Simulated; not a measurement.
# Single-point calculation of Hf2WS2

- system: Hf2WS2 (5 atoms in the cell)
- method: DFT PBE, scalar-relativistic, plane waves, PAW, spin-polarised

The structure was made by a generator, so it may or may not be a known phase. Figures and captions count atoms from 1; the log counts them from 0 in places.

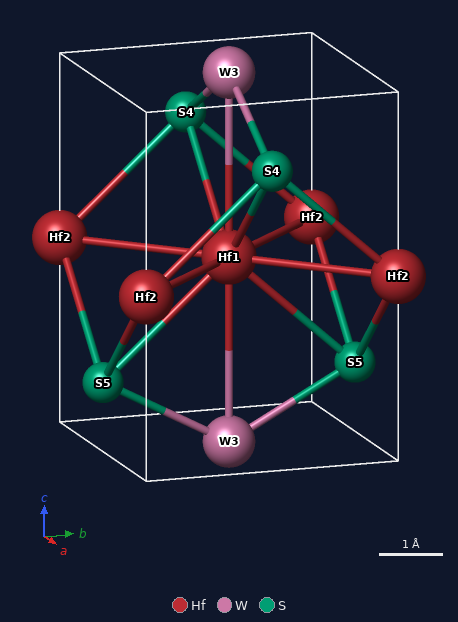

*The structure (ball-and-stick view of the cell of the calculation, seen slightly off an axis; atoms are numbered from 1 in the order of the input).*

Near neighbours in the crystal (not all of them lie inside the picture): Hf has 4 Hf at 3.00 Å, 4 S at 2.84 Å and 2 W at 3.02 Å; Hf has 4 Hf at 3.00 Å and 4 S at 2.84 Å; W has 2 Hf at 3.02 Å and 4 S at 2.40 Å; S has 4 Hf at 2.84 Å and 2 W at 2.40 Å.

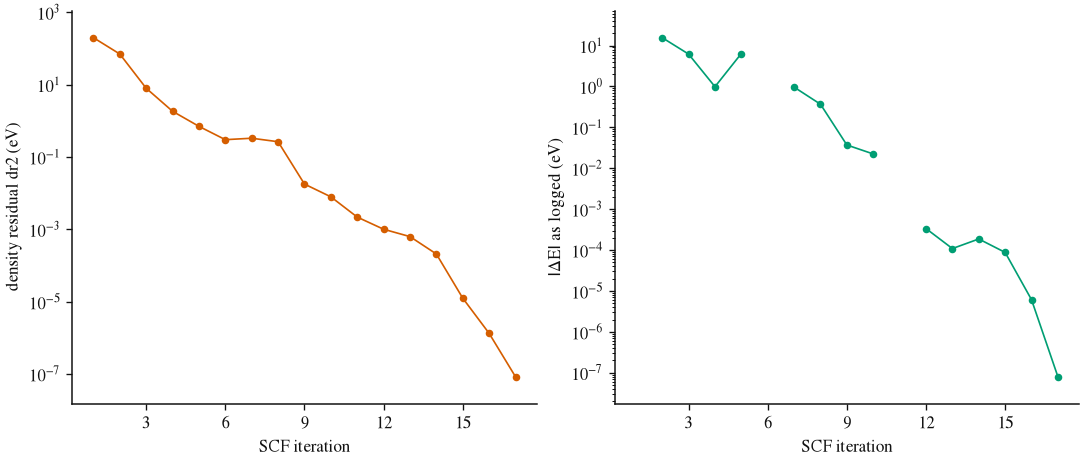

*Convergence of the self-consistent field: density residual dr2 and size of the energy change against the SCF iteration.*

The residual falls almost steadily, with no more than small rises.

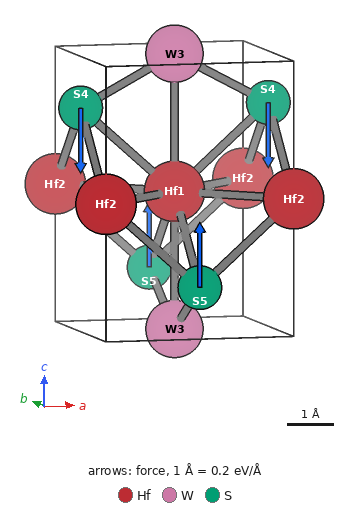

*Forces on the atoms as blue arrows (ball-and-stick view of the cell of the calculation, seen slightly off an axis; atoms are numbered from 1 in the order of the input).*

The largest act on S4, S5 (0.29 eV/Å). The geometry is not a stationary point of this energy.

These pictures come from the run below.

Input file
```yaml
crystal:
  lattice:
    - [4.24090854, 0.0, 0.0]
    - [0.0, 4.24090854, 0.0]
    - [0.0, 0.0, 6.04390653]
  atoms:
    - { symbol: Hf, position: [0.5, 0.5, 0.5] }
    - { symbol: Hf, position: [0.0, 0.0, 0.5] }
    - { symbol: W, position: [0.5, 0.5, 0.0] }
    - { symbol: S, position: [0.0, 0.5, 0.81272707] }
    - { symbol: S, position: [0.5, 0.0, 0.18727293] }
basis:
  ecutwfc: 420
kpoints:
  mp_grid: { grid: [4, 4, 4] }
hamiltonian:
  xc: pbe
scf:
  occupations: { method: gaussian, width: 0.1 }
  lower_state_search: "off"
output:
  forces: true
  stress: true
  eigenvalues: true
  populations: true
magnetization:
  spin_polarized: true
```

Launched with:
```bash
dft run input.yaml --threads 1 --pin off --max-ram 2560MiB --backend cpu --events-out ev --progress --plain --runs-dir out
```

Output
```
band count auto-derived: 48 (N_el = 78.0; filled up to band 39; 47 by the electrons, moments and atoms)
Engine: dft, x86_64-unknown-linux-gnu
Pseudopotentials: kind: paw
Pseudopotential: Hf, paw, valence charge 26, recommended cutoff 420 eV (normal), Hf.paw
Pseudopotential: W, paw, valence charge 14, recommended cutoff 420 eV (normal), W.paw
Pseudopotential: S, paw, valence charge 6, recommended cutoff 420 eV (normal), S.paw
Functional definition: PBE
  parameter kappa = 0.804
  parameter beta = 0.06672455060314922
  exchange = pbe_x(kappa = kappa, mu = beta*pi^2/3)
  correlation = pbe_c(beta = beta)
Crystal: 5 atoms, lattice volume = 108.702 Å³
Basis set: ecut = 420 eV, 2133 PW (Γ), exchange–correlation on 60×60×90 points (8 copies of the dense FFT grid, shifted against one another)
Bands: 48, of which v1, the nominal top of the filled ones, is band 39 counted from 1 (38 counted from 0)
Symmetry: 8 space group operations
Space group: P-4m2 (ITA 115), of the structure as read, at distance tolerance 4.8e-5 Å
k-points: 18 of 64 (time reversal used)
Non-local potential: Hf, projectors of the file, l = 0: 3, l = 1: 2, l = 2: 2, l = 3: 3
Non-local potential: W, projectors of the file, l = 0: 3, l = 1: 2, l = 2: 2, l = 3: 1
Non-local potential: S, projectors of the file, l = 0: 2, l = 1: 2, l = 2: 2
PAW form: soft (Blöchl's): semilocal exchange-correlation on the pseudo side does not see the compensation charge
PAW one-centre angular grid: Hf, 590 points (default); XC on 64 Gauss nodes
PAW one-centre angular grid: W, 590 points (default); XC on 64 Gauss nodes
PAW one-centre angular grid: S, 110 points (default); XC on 64 Gauss nodes
Initial density: superposition of atomic densities (chi_scale 0.1, normalization cell, long waves kept (reshape's long-wave potential 0.04 eV rms))
Initial wavefunctions: pseudopotential atomic-orbital guess
Functional: x = pbe(κ = 0.804, μ = 0.2195149727645171), c = pbe(β = 0.06672455060314922)
SCF iter   1: F=—  HF=-43655.069571 eV  |F-HF|=—  |Δ(HF+E_count)|=         —  Δρ=9.07e-2 (↑9.07e-2 ↓9.07e-2)  dr2=1.99e2  dr2_m=0.00e0  M=0.000 μB ∫|m|=0.000 μB  β_m=0.30  ethr=3.10e-3  ⟨swp⟩=6.0  Hψ=3495  notcnv=0
preconditioner: auto → Kerker (q_TF=auto, 2.581 Å⁻¹)  [metal: Δε(μ)=0.053 eV  Ē_g=12.764 eV  σ=0.100 eV  W_gap=0.29  n_scr=36 (ndim 8)  ℏωp=26.2 eV  f_vac=0.007  D(μ)=4.58/eV (n_scr^D=36)]
spin=Collinear: Kerker preconditioning applied to the charge; magnetization (m = ρ↑ − ρ↓) channel mixes plain (no charge-response kernel on spin).
SCF iter   2: F=—  HF=-43639.425572 eV  |F-HF|=—  |Δ(HF+E_count)|=    1.56e1  Δρ=5.26e-2 (↑5.26e-2 ↓5.26e-2)  dr2=7.03e1  dr2_m=0.00e0  M=0.000 μB ∫|m|=0.000 μB  β_m=0.48  ethr=3.10e-3  ⟨swp⟩=3.6  Hψ=1919  notcnv=0  defer=39
SCF iter   3: F=—  HF=-43633.233264 eV  |F-HF|=—  |Δ(HF+E_count)|=    6.19e0  Δρ=3.01e-2 (↑3.01e-2 ↓3.01e-2)  dr2=7.97e0  dr2_m=0.00e0  M=0.000 μB ∫|m|=0.000 μB  β_m=0.44  ethr=3.10e-3  ⟨swp⟩=4.1  Hψ=2091  notcnv=0  defer=44
SCF iter   4: F=—  HF=-43632.245876 eV  |F-HF|=—  |Δ(HF+E_count)|=   9.87e-1  Δρ=1.19e-2 (↑1.19e-2 ↓1.19e-2)  dr2=1.84e0  dr2_m=0.00e0  M=0.000 μB ∫|m|=0.000 μB  β_m=0.72  ethr=3.10e-3  ⟨swp⟩=3.9  Hψ=1918  notcnv=0  defer=46
SCF iter   5: F=—  HF=-43625.847029 eV  |F-HF|=—  |Δ(HF+E_count)|=    6.40e0  Δρ=5.03e-2 (↑5.03e-2 ↓4.34e-2)  dr2=7.05e-1  dr2_m=2.07e0  M=6.938 μB ∫|m|=6.938 μB  ethr=2.35e-3  ⟨swp⟩=2.8  Hψ=1184  notcnv=0  defer=46
Mixer restart at iter 5: flushing history
SCF iter   6: F=—  HF=-43630.411203 eV  |F-HF|=—  |Δ(HF+E_count)|=         —  Δρ=3.08e-2 (↑2.81e-2 ↓3.08e-2)  dr2=3.02e-1  dr2_m=8.35e-1  M=2.176 μB ∫|m|=2.316 μB  β_m=0.72  ethr=9.04e-4  ⟨swp⟩=5.2  Hψ=4457  notcnv=0  defer=74
SCF iter   7: F=—  HF=-43631.375475 eV  |F-HF|=—  |Δ(HF+E_count)|=   9.64e-1  Δρ=1.49e-2 (↑1.49e-2 ↓1.47e-2)  dr2=3.31e-1  dr2_m=2.05e-1  M=1.262 μB ∫|m|=1.431 μB  β_m=0.86  ethr=3.87e-4  ⟨swp⟩=2.1  Hψ=3257  notcnv=0  defer=79
SCF iter   8: F=—  HF=-43631.743190 eV  |F-HF|=—  |Δ(HF+E_count)|=   3.68e-1  Δρ=1.16e-2 (↑5.28e-3 ↓1.16e-2)  dr2=2.65e-1  dr2_m=5.45e-2  M=0.461 μB ∫|m|=0.618 μB  β_m=0.87  ethr=3.87e-4  ⟨swp⟩=2.5  Hψ=2740  notcnv=0  defer=79
SCF iter   9: F=—  HF=-43631.780285 eV  |F-HF|=—  |Δ(HF+E_count)|=   3.71e-2  Δρ=3.76e-3 (↑3.00e-3 ↓3.76e-3)  dr2=1.79e-2  dr2_m=9.29e-3  M=0.151 μB ∫|m|=0.284 μB  β_m=0.93  ethr=3.40e-4  ⟨swp⟩=2.1  Hψ=2733  notcnv=0  defer=93
SCF iter  10: F=—  HF=-43631.802661 eV  |F-HF|=—  |Δ(HF+E_count)|=   2.24e-2  Δρ=1.47e-3 (↑1.47e-3 ↓1.05e-3)  dr2=7.95e-3  dr2_m=5.20e-4  M=0.019 μB ∫|m|=0.092 μB  β_m=0.77  ethr=2.30e-5  ⟨swp⟩=2.2  Hψ=3159  notcnv=0  defer=85
Mixer restart at iter 10: flushing history
SCF iter  11: F=—  HF=-43631.798559 eV  |F-HF|=—  |Δ(HF+E_count)|=         —  Δρ=5.18e-4 (↑5.18e-4 ↓5.18e-4)  dr2=2.19e-3  dr2_m=0.00e0  M=0.000 μB ∫|m|=0.000 μB  β_m=0.77  ethr=1.02e-5  ⟨swp⟩=5.4  Hψ=2296  notcnv=0  defer=37
SCF iter  12: F=—  HF=-43631.798895 eV  |F-HF|=—  |Δ(HF+E_count)|=   3.36e-4  Δρ=3.21e-4 (↑3.21e-4 ↓3.21e-4)  dr2=1.01e-3  dr2_m=0.00e0  M=0.000 μB ∫|m|=0.000 μB  β_m=0.68  ethr=2.81e-6  ⟨swp⟩=2.0  Hψ=1627  notcnv=0  defer=37
SCF iter  13: F=—  HF=-43631.798786 eV  |F-HF|=—  |Δ(HF+E_count)|=   1.09e-4  Δρ=2.14e-4 (↑2.14e-4 ↓2.14e-4)  dr2=6.32e-4  dr2_m=0.00e0  M=0.000 μB ∫|m|=0.000 μB  β_m=0.79  ethr=1.30e-6  ⟨swp⟩=2.0  Hψ=1484  notcnv=0  defer=37
SCF iter  14: F=—  HF=-43631.798972 eV  |F-HF|=—  |Δ(HF+E_count)|=   1.87e-4  Δρ=1.36e-4 (↑1.36e-4 ↓1.36e-4)  dr2=2.09e-4  dr2_m=0.00e0  M=0.000 μB ∫|m|=0.000 μB  β_m=0.81  ethr=8.10e-7  ⟨swp⟩=2.0  Hψ=933  notcnv=0  defer=37
SCF iter  15: F=—  HF=-43631.799060 eV  |F-HF|=—  |Δ(HF+E_count)|=   8.78e-5  Δρ=3.39e-5 (↑3.39e-5 ↓3.39e-5)  dr2=1.26e-5  dr2_m=0.00e0  M=0.000 μB ∫|m|=0.000 μB  β_m=0.69  ethr=2.68e-7  ⟨swp⟩=2.0  Hψ=1299  notcnv=0  defer=37
SCF iter  16: F=—  HF=-43631.799066 eV  |F-HF|=—  |Δ(HF+E_count)|=   6.12e-6  Δρ=1.06e-5 (↑1.06e-5 ↓1.06e-5)  dr2=1.34e-6  dr2_m=0.00e0  M=0.000 μB ∫|m|=0.000 μB  β_m=0.74  ethr=1.62e-8  ⟨swp⟩=2.0  Hψ=1306  notcnv=0  defer=37
SCF iter  17: F=-43631.799066 eV  HF=-43631.799066 eV  |F-HF|=8.59e-8  |Δ(HF+E_count)|=   8.01e-8  Δρ=3.58e-6 (↑3.58e-6 ↓3.58e-6)  dr2=8.46e-8  dr2_m=0.00e0  M=0.000 μB ∫|m|=0.000 μB  ethr=1.28e-10  ⟨swp⟩=9.5  Hψ=4294  notcnv=0
SCF 1 converged in 17 iterations: F = -43631.799066 eV  dr2 = 8.46e-8
  greatest PAW one-centre occupation: 0.999 electrons in one spin orbital (limit 2), on the W atom at site 2 (counted from 0), in its partial waves of l = 0
SCF converged after 17 iterations
Magnetization: 0.0000 μB (39.0000 up, 39.0000 down)
Absolute magnetization: 0.0000 μB (∫|ρ↑−ρ↓|)
Spin contamination: 0.0000 ħ² per cell (⟨S²⟩ above its minimum at these occupations)
Per-site moments (μB) at R_I (Å): [(0.0, 1.17173081328332), (0.0, 1.17173081328332), (0.0, 0.9914970648212866), (0.0, 0.9914970648212866), (0.0, 0.9914970648212866)]
Free energy (F): -43631.799066 eV
Harris-Foulkes:  -43631.799066 eV  (|F-HF|=8.59e-8)
Internal energy: -43631.784971 eV  (E = F + TS)
E sigma→0 (E₀):  -43631.792019 eV
Entropy (-TS):   -0.014095 eV (-2.819 meV/atom)
Fermi energy:    14.180718 eV
--- Per-component energies (eV) ---
  E_band       = -381.967925
  E_kinetic    = 1509.387761
  E_local      = -15110.719540  (includes V_loc(G=0)·N_el)
  E_nonlocal   = -2431.661071
  E_hartree    = 6939.643179
  E_xc         = -1057.752531
  E_vxc        = -941.781741  (∫ρ·V_xc dr)
  E_paw        = -23617.116199  (= ΣΔE_a)
  E_vpaw       = 2713.508943  (= ΣTr[D̂ρ^β])
  E_aug_tail   = -0.000068  (compensation charges beyond the density's cutoff)
  E_ewald      = -9863.566502
  E_smearing   = -0.014095  (= −TS)
  E_closure    = -0.000000  (closes the sum)
  Σ components = -43631.799066   (vs F -43631.799066, Δ=0.00e0)
--- Forces (eV/Å), atoms counted from 1 ---
  atom   1  Hf     0.00000000     0.00000000     0.00000000
  atom   2  Hf     0.00000000     0.00000000     0.00000000
  atom   3  W      0.00000000     0.00000000     0.00000000
  atom   4  S      0.00000000     0.00000000    -0.29176652
  atom   5  S     -0.00000000     0.00000000     0.29176652
  max |Σ_I F_I| component: 5.20e-18 eV/Å
--- Stress (GPa, compression-positive) ---
       -8.449908       0.000000      -0.000000
        0.000000      -8.449908       0.000000
       -0.000000       0.000000     -10.653991
  P = ⅓ Tr σ = -9.1846 GPa (-91.846 kbar)
--- Band table (eV; the first three rows and the last of 36) ---
  k-point 0 ↑: bands = ["-60.1703", "-48.4921", "-47.9601", "-24.4940", "-24.4940", "-24.4084", "-17.4011", "-17.1910", "-17.1910", "-16.6707", "-16.4714", "-16.4714", "-0.8604", "-0.0309", "1.4713", "1.4778", "1.4778", "1.5075", "1.5308", "1.6073", "1.6073", "2.0285", "2.0511", "2.0511", "2.0519", "2.0684", "2.0688", "2.0688", "7.2189", "8.2233", "8.2233", "8.4569", "9.8503", "9.8503", "11.3704", "11.8045", "12.1363", "12.4297", "13.6888", "14.5519", "15.1918", "15.1918", "16.8042", "16.8042", "17.4787", "17.7208", "17.7208", "18.5692"]
  k-point 1 ↑: bands = ["-60.1703", "-48.4921", "-47.9601", "-24.4939", "-24.4939", "-24.4061", "-17.4014", "-17.1910", "-17.1910", "-16.6780", "-16.4715", "-16.4715", "-0.7611", "-0.1302", "1.4702", "1.4778", "1.4778", "1.5110", "1.5308", "1.6073", "1.6073", "2.0312", "2.0507", "2.0507", "2.0518", "2.0662", "2.0686", "2.0686", "7.2394", "8.1965", "8.2902", "8.2902", "9.7707", "9.7707", "11.6432", "11.9474", "12.5080", "12.9751", "13.5662", "14.7055", "15.1905", "15.1905", "16.4991", "16.4991", "16.8052", "17.4317", "17.8507", "18.3005"]
  k-point 2 ↑: bands = ["-60.1703", "-48.4921", "-47.9601", "-24.4939", "-24.4939", "-24.4039", "-17.4017", "-17.1911", "-17.1911", "-16.6853", "-16.4716", "-16.4716", "-0.6104", "-0.2810", "1.4693", "1.4778", "1.4778", "1.5142", "1.5308", "1.6073", "1.6073", "2.0341", "2.0503", "2.0503", "2.0518", "2.0639", "2.0685", "2.0685", "7.2937", "7.9293", "8.3647", "8.3647", "9.6841", "9.6841", "11.9658", "12.2508", "12.6070", "13.4239", "14.4835", "14.7090", "15.1284", "15.1284", "15.1348", "16.4815", "16.4815", "16.6136", "17.3043", "18.4729"]
  k-point 17 ↓: bands = ["-60.1701", "-48.4886", "-47.9628", "-24.5064", "-24.5064", "-24.4008", "-17.3868", "-17.2795", "-17.2795", "-16.6893", "-16.4182", "-16.4182", "-0.0326", "-0.0326", "1.4697", "1.4812", "1.4812", "1.5022", "1.5299", "1.6044", "1.6044", "2.0237", "2.0491", "2.0500", "2.0500", "2.0662", "2.0768", "2.0768", "7.4387", "7.9715", "8.3275", "8.9466", "9.4188", "9.4188", "12.0503", "12.0503", "12.1180", "13.2426", "13.2538", "14.1161", "14.8597", "14.8687", "14.8687", "16.2538", "16.8341", "17.4559", "17.7646", "17.7646"]
--- Löwdin populations: 5 sites ---
  site symbol       q [e]    m [muB]
     0     Hf     25.9458     0.0000
     1     Hf     25.7200     0.0000
     2      W     13.7155     0.0000
     3      S      6.0911     0.0000
     4      S      6.0911     0.0000
  spilling = 0.005596 (of n_electrons = 78.000000)
```

File populations.tsv
```
# site	symbol	l	j	q_up	q_dn
# orbitals = lowdin
# n_electrons = 78.000000
# spilling = 0.005596
0	Hf	0_5S	-	0.983770	0.983770
0	Hf	0_6S	-	0.396840	0.396840
0	Hf	1_5P	-	2.989163	2.989163
0	Hf	2_5D	-	1.605242	1.605242
0	Hf	3_4F	-	6.997908	6.997908
1	Hf	0_5S	-	0.985261	0.985261
1	Hf	0_6S	-	0.334542	0.334542
1	Hf	1_5P	-	2.989638	2.989638
1	Hf	2_5D	-	1.552169	1.552169
1	Hf	3_4F	-	6.998377	6.998377
2	W	0_5S	-	0.988281	0.988281
2	W	0_6S	-	0.298244	0.298244
2	W	1_5P	-	2.992859	2.992859
2	W	2_5D	-	2.578349	2.578349
3	S	0_3S	-	0.827439	0.827439
3	S	1_3P	-	2.218123	2.218123
4	S	0_3S	-	0.827439	0.827439
4	S	1_3P	-	2.218123	2.218123
```

Results in brief

```tsv
quantity	value
outcome	converged
space group (tolerance 0.01 Å)	P-4m2 (115)
electrons treated	78
free energy	−43631.7991 eV
Fermi energy	14.181 eV
gap on the k-point mesh	none (metallic)
net moment of the cell	0.00 μB
integrated absolute moment	0.00 μB
pressure	−9.18 GPa
largest force (length of the vector)	0.292 eV/Å
hardware	1 thread of AMD EPYC (Zen 3), 32 GiB of memory available, shared host
wall time	22 s
peak memory	0.47 GiB
```

The program warns: spin is on but no starting moments are given. Spin–orbit coupling is left out, which matters for Hf and W. The cell is under a tension of 9.2 GPa at this level, so it is not at its equilibrium volume.
